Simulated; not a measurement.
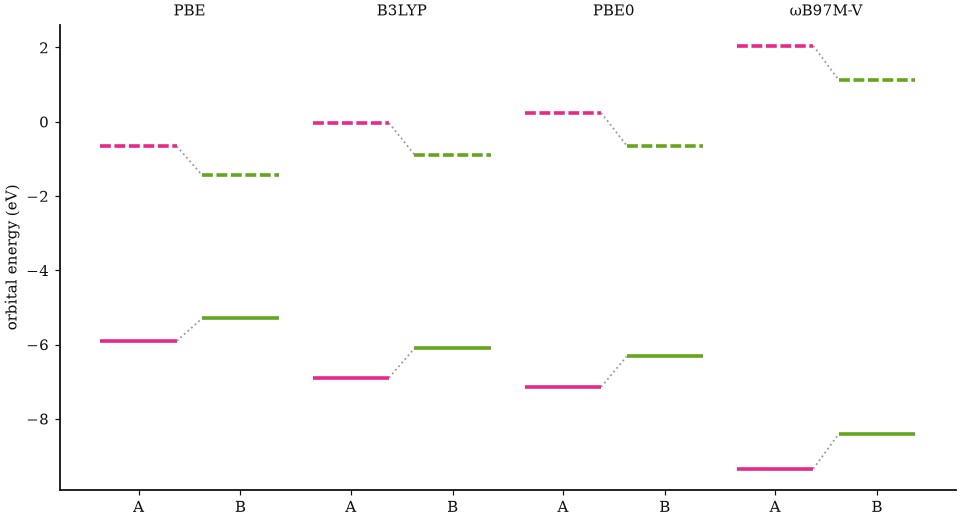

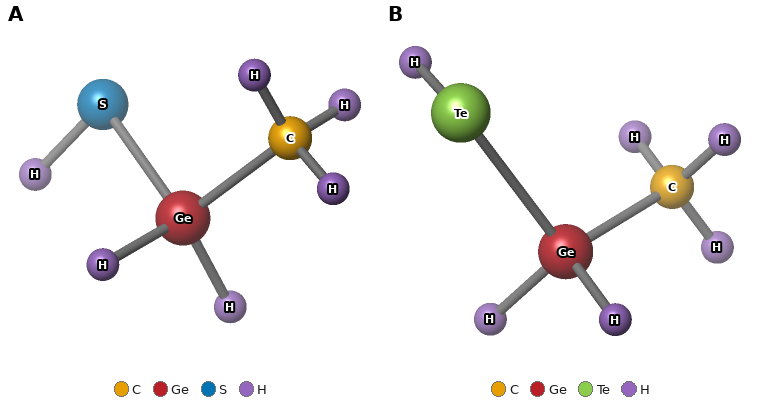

One change: A, CH₆GeS (SMILES [CH3][GeH2][SH]), becomes B, CH₆GeTe (SMILES [CH3][GeH2][TeH]). SH on Ge is replaced by TeH. HOMO (solid) and LUMO (dashed) computed in def2-TZVPP at PBE0-D4/def2-TZVP geometries, both minima by their frequencies, gas phase. Empty levels above zero depend strongly on the basis.

**What does the change do to HOMO and LUMO?**

PBE: the HOMO rises by 0.61 eV, the LUMO falls by 0.78 eV, and the separation goes from 5.24 to 3.85 eV. B3LYP: the HOMO rises by 0.79 eV, the LUMO falls by 0.85 eV, and the separation goes from 6.86 to 5.22 eV. PBE0: the HOMO rises by 0.82 eV, the LUMO falls by 0.88 eV, and the separation goes from 7.38 to 5.68 eV. ωB97M-V: the HOMO rises by 0.94 eV, the LUMO falls by 0.92 eV, and the separation goes from 11.39 to 9.52 eV.

**Do the functionals agree on the effect?**

They agree on the direction for both levels; the HOMO shift lies between 0.61 and 0.94 eV and the LUMO shift between −0.92 and −0.78 eV, while the separations themselves differ by up to 6.1 eV between functionals.

Note: core potentials past krypton; spin-orbit coupling is left out, and with Te it can shift these values.
